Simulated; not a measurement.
# CH₈AlN (SMILES C[NH2+][AlH3-]): what the fields show

Input

```
crystal:
  periodic: [false, false, false]
  atoms:
    - { symbol: C, position_ang: [1.21965, 0.10651, -0.60372] }
    - { symbol: "N", position_ang: [0.38759, -0.21248, 0.55496] }
    - { symbol: Al, position_ang: [0.60834, -2.15614, 1.14932] }
    - { symbol: H, position_ang: [2.28641, -0.02749, -0.4078] }
    - { symbol: H, position_ang: [0.91944, -0.53185, -1.43282] }
    - { symbol: H, position_ang: [1.03005, 1.13874, -0.89311] }
    - { symbol: H, position_ang: [-0.59497, -0.04973, 0.33856] }
    - { symbol: H, position_ang: [0.61911, 0.40159, 1.33462] }
    - { symbol: H, position_ang: [-0.39897, -2.06727, 2.35384] }
    - { symbol: H, position_ang: [0.13147, -2.86316, -0.17056] }
    - { symbol: H, position_ang: [2.14758, -2.14121, 1.46377] }
basis:
  gaussian: { orbitals: def2-SVP }
hamiltonian:
  xc: r2scan
relax:
  f_tol: 0.015
  max_steps: 40
output:
  orbitals: {}
```

Command:

```sh
dft run input.yaml --threads 2 --pin off --max-ram 3072MiB --backend cpu --events-out ev --progress --plain --runs-dir out
```

The fields are those of the relaxed geometry.

Level of theory: RKS r2SCAN/def2-SVP.

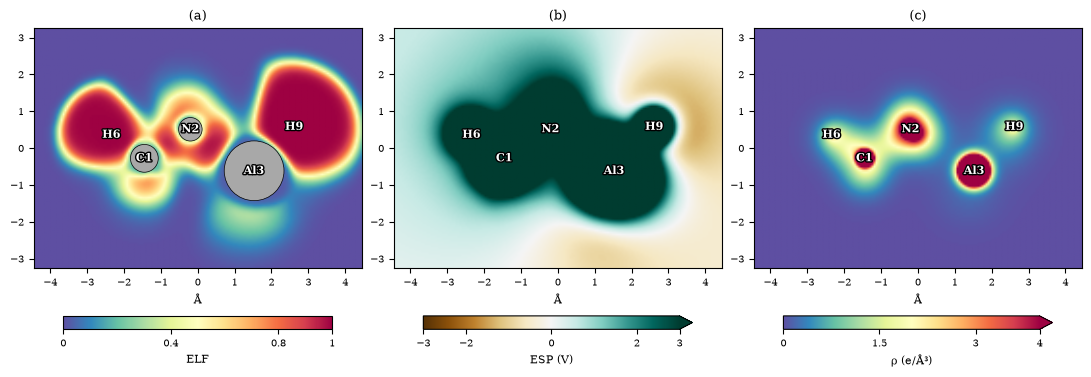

Figure 1. (a) electron localisation function; (b) electrostatic potential; (c) total electron density on the plane of atoms N2, C1 and H6. Grey discs cover the atomic cores in the ELF map.

Question: Describe what can be read from this map.

Answer: The section cuts through C, N, Al and H sites.
C–N (1.48 Å): ρ at the midpoint is about 1.8 e/Å³; the ELF peaks at about 0.95 between the atoms; a covalent bond.
Al–N (2.06 Å): the density is about 0.47 e/Å³ at the midpoint; the ELF peaks at about 0.95 in the valence shell of N, 0.7 Å from its nucleus, and is about 0.75 at the midpoint.
C–H (1.10 Å): the density is about 1.9 e/Å³ at the midpoint; the ELF climbs to about 1 towards the hydrogen, as it does in any bond to H (a covalent bond by its length).
Al–H (1.61 Å): the density is about 0.5 e/Å³ at the midpoint; the ELF climbs to about 1 towards the hydrogen.
In this plane, outside the dense part of the molecule, the potential is most negative (−1.4 V) near H9.

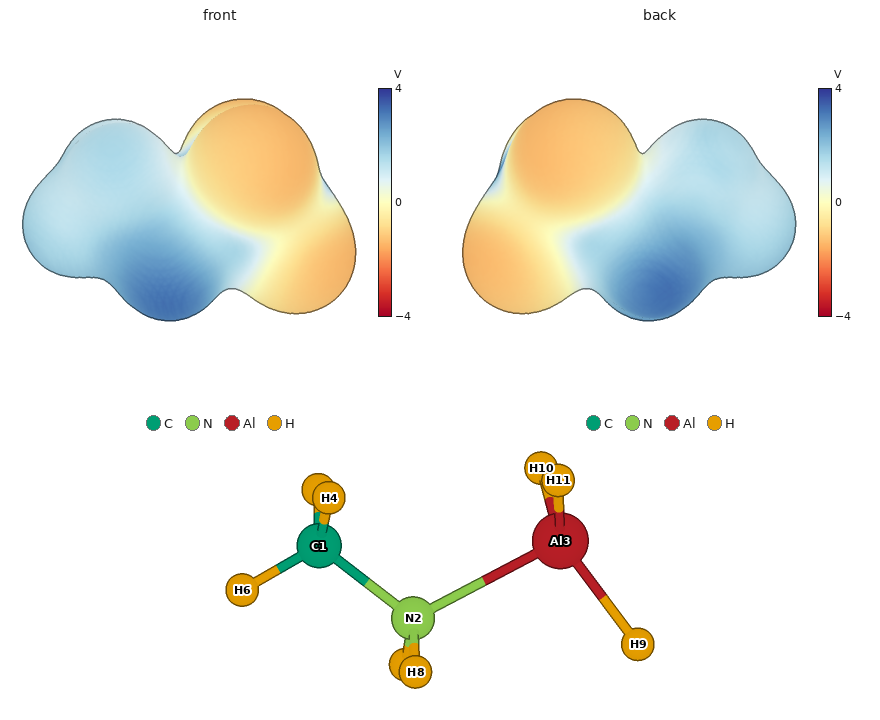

Figure 2. The molecular electrostatic potential painted on the density surface at 0.004 e/bohr³, seen from the front and from behind; the colour scale runs from red (negative) to blue (positive). The bare structure is drawn below in the same view.

Question: Where is the surface potential most negative and most positive?

Answer: The most negative region (about −1.4 V) lies over H9, H10 and H11, the most positive (about +3.2 V) over H7 and H8.

Cost: the r2SCAN/def2-SVP relaxation behind this (11 atoms in its input) took 10 s (wall time) on 2 threads of Intel Xeon Platinum 8581C (Emerald Rapids), with a peak memory of 0.16 GiB. The host was shared, so the time is rough. The program was a development build.
